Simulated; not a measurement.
**H2S (singlet): inputs that go wrong at distance S1–H3 = 4.491 Å**

1 input is run for H2S (singlet) as typed; the log has to tell whether the result can be used and what must change.

Computed with an electronic-structure code, Gaussian basis. Level: the settings change from run to run.

14 further runs of the same task are left out: 9 that didn't finish, 5 set aside as unsound or not needed. Runs told in other sessions of the task aren't counted.

### 1 What is computed

The geometry derives from a PBE0/def2-TZVP stationary point (not a proven minimum). One bond is set to the value named and the two fragments are kept rigid.

3 atoms, charge 0, spin multiplicity 1.

Atoms are counted from 1 here; the program's logs count them from 0.

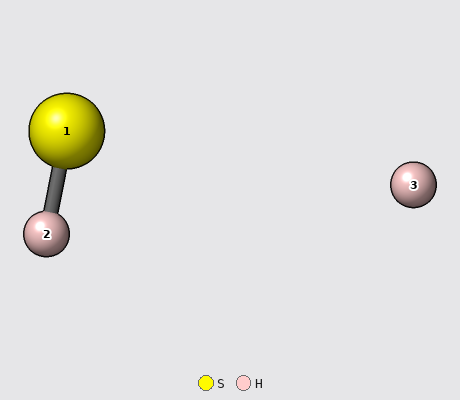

The geometry (sulfur yellow, hydrogen pink); atoms are numbered from 1 in the order of the file.

### 2 Input 1

File in.yaml:

```yaml
crystal:
  periodic: [false, false, false]
  atoms:
    - {symbol: S, position_ang: [0.000000, -0.119495, -0.067179]}
    - {symbol: H, position_ang: [0.000000, 0.809656, -1.034381]}
    - {symbol: H, position_ang: [0.000000, 2.991762, 3.171518]}
basis:
  gaussian: {orbitals: 6-31G}
hamiltonian: {xc: pbe0}
correlation: {method: fic_mrcisd_q, electrons: outside_noble_gas, active_space: {window: {electrons: 2, orbitals: 2}}}
```

Command:

```console
> dft run in.yaml --threads 1 --pin off --events-out ev --progress --plain --max-ram 2393MiB
```

Log:

```text
Error: invalid value for `correlation.active_space`: it starts from restricted Hartree–Fock orbitals; set hamiltonian.xc: hf without magnetization.spin_polarized
```

It took 0.03 s on 1 thread of Arm Neoverse V1, shared host.

**Diagnosis.** The run was refused. An active space is asked on a functional's orbitals. Cure: start from Hartree-Fock.

### 3 Summary

```
input                level    ended                                                cause    time
    1  MRCISD+Q(2,2)/6-31G  refused  an active space is asked on a functional's orbitals  0.03 s
```

1 refused.
